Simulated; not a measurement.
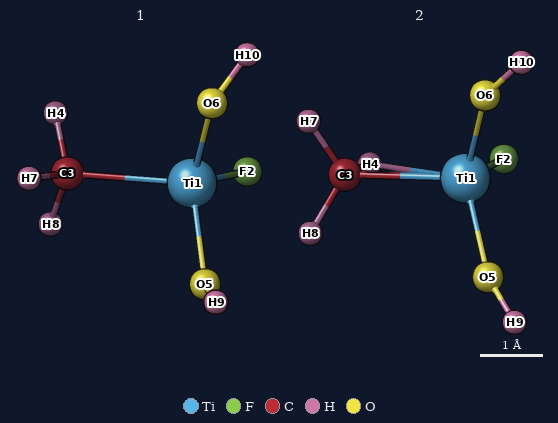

Two geometries of CH₅FO₂Ti, drawn at one scale. One is the start of a relaxation, the other its converged end. The picture is a ball-and-stick view, seen at a tilt.

Method: RKS PBE/def2-SVP. Settings: no spin polarisation; force threshold 0.03 eV/Å; at most 50 steps.

Q: Which of the two is the end point?

A: Structure 1 is the relaxed one. The run was meant to prepare an end point of a later path (reaction) calculation, from a guessed geometry; whether the relaxed structure still is that end point isn't judged here. After 18 accepted moves (20 points after the start) the energy has fallen by 90.4 kJ/mol. Largest force component: 2.7 eV/Å at the start, 0.024 eV/Å at the end. The line search rejected the trial steps at points 7, 9 of the run, counted from 0. The forces were under the threshold at step 18 (counted from 0), but the run went on from there. The largest move after the best rigid fit is that of H4, 1.12 Å. Largest moves by element: H 1.12 Å, F 0.51 Å, Ti 0.18 Å, O 0.17 Å, C 0.04 Å. Among the contacts that change: Ti1–H4 2.231 → 2.667 Å, Ti1–F2 2.052 → 1.763 Å, Ti1–C3 2.038 → 2.080 Å, Ti1–O5 1.761 → 1.791 Å. Among the angles between lasting bonds that change: Ti1–O5–H9 162.2° → 131.2°, Ti1–C3–H4 85.1° → 109.6°, F2–Ti1–C3 91.0° → 106.9°. Among other motions, groups turn about Ti1–C3 by about 55°.

The PBE/def2-SVP relaxation behind this (10 atoms in its input) took 44 s on 2 threads of Intel Xeon Platinum 8375C (Ice Lake), with a peak memory of 0.18 GiB. Launch command: `dft run input.yaml --threads 2 --pin off --max-ram 3072MiB --backend cpu --events-out ev --progress --plain --runs-dir out`. The host was shared, so the time is rough. The program was a development build.
